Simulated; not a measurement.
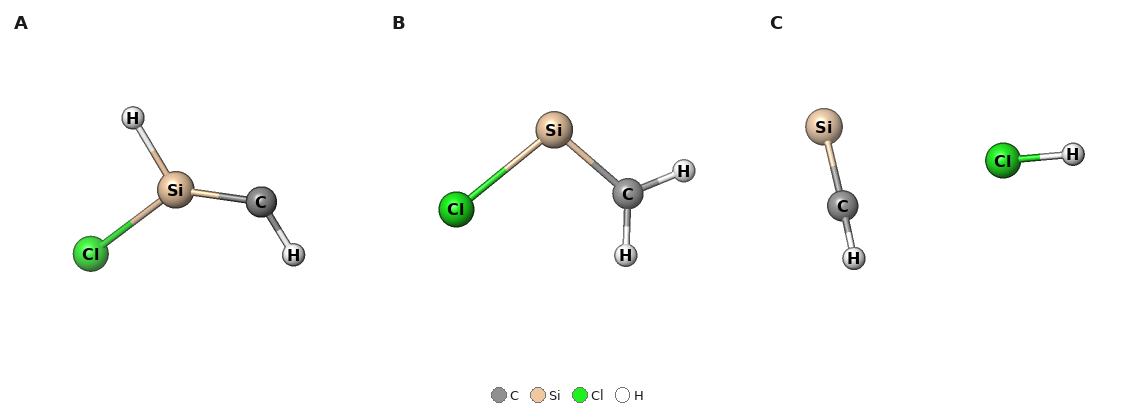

3 stationary structures of one formula. The species has charge −1 and is a spin singlet. Geometries: PBE-D4/def2-SVPD. Electronic energies: PBE-D4/def2-SVPD, without zero-point energy. No frequency run is at hand to confirm each as a minimum.

### Which is lowest in energy, and by how much?

B is lowest (Cs); A lies 38.8 kcal/mol above it (Cs), C lies 69.0 kcal/mol above it (Cs).

Time and hardware: 3 timed runs behind this (inputs of 5 atoms) took 10 to 22 s of wall time each, on 2 threads of Arm Neoverse V1. The hosts were shared, so the times are rough. The program was a development build.
